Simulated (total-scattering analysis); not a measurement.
# Amorphous Ni₂₂Al₇₈: neutron diffraction with two isotopes of Ni

600 atoms of amorphous Ni₂₂Al₇₈ at 300 K were simulated by classical molecular dynamics, EAM Ni-Al-H potential (Angelo, Moody and Baskes, Modell. Simul. Mater. Sci. Eng. 3, 289 (1995)). The density is 3.64 g/cm³. All curves are averages over 8.0 ps. How it was made: 600 atoms placed at random at 3.25 g/cm³, melted at 2330 K for 8 ps, cooled at 50 K/ps. So fast a quench leaves no time for crystals. F(Q) was worked out twice from the same atoms, with all Ni as ⁵⁸Ni and as ⁶²Ni.

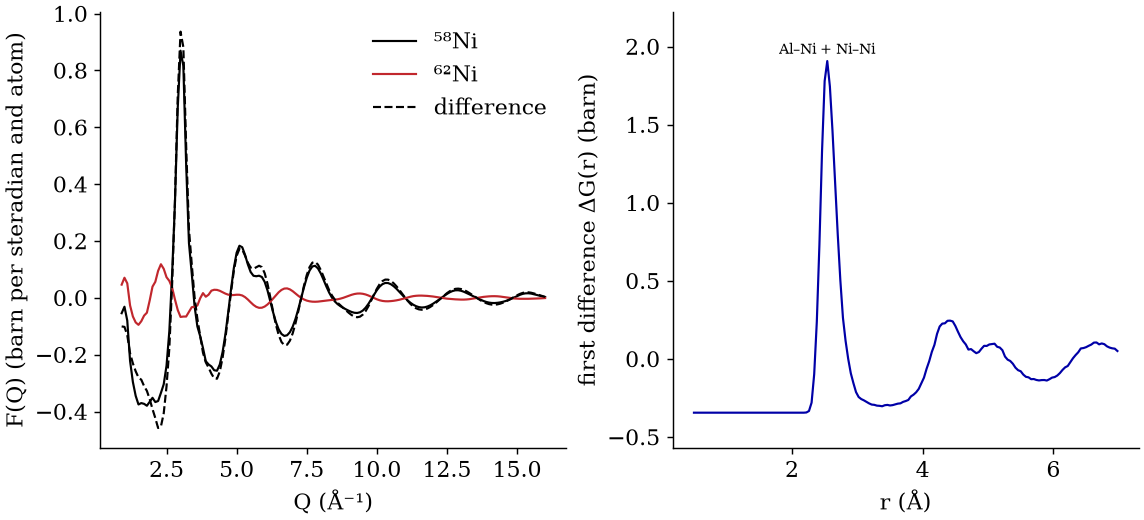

⁵⁸Ni scatters neutrons with a length of 14.40 fm, ⁶²Ni with −8.70 fm. All other atoms scatter as before, so in the difference of the two F(Q) every pair without Ni cancels. What is left weighs Al–Ni with 81 % and Ni–Ni with 19 %. The right panel shows the same difference by distance, taken straight from the pair functions: a peak at 2.54 Å for Al–Ni and Ni–Ni. The negative length of ⁶²Ni turns the waves of its pairs with other elements upside down, where they cancel part of the others: its F(Q) varies much less.

Run time: 30 s on 1 thread of Arm Neoverse V1, shared host (LAMMPS, dynamics of 38362 steps in all, Al31Ni9, 600 atoms).
